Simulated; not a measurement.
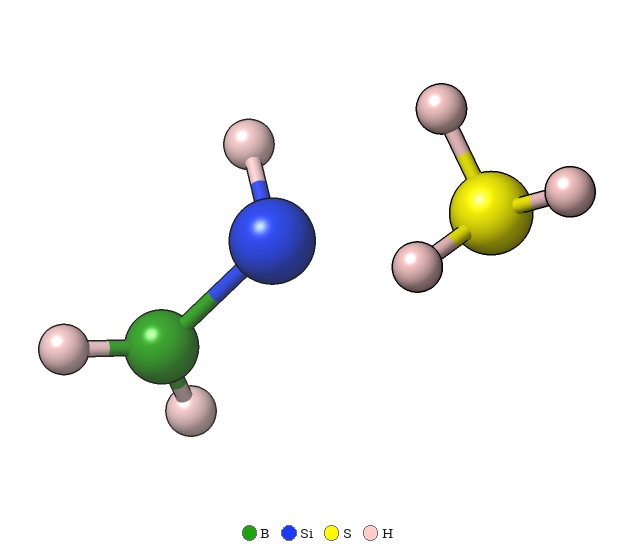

Figure made from data computed with an electronic-structure code.

The picture shows a molecular structure as a ball-and-stick model. Every bond is drawn as one stick, whatever its order.

Charge +1, singlet.

Identify the structure.

Formula BH6SSi(+). Judged by distances it falls into 2 fragments: BH3Si, H3S. Coordination: 1 B trigonal planar; 1 Si bent; 1 S trigonal pyramidal.

Cost: the PBE0-D4/def2-TZVP run behind this (9 atoms in its input) took 39 s (wall time) on 2 threads of Arm Neoverse V1. The host was shared, and the program was a development build.
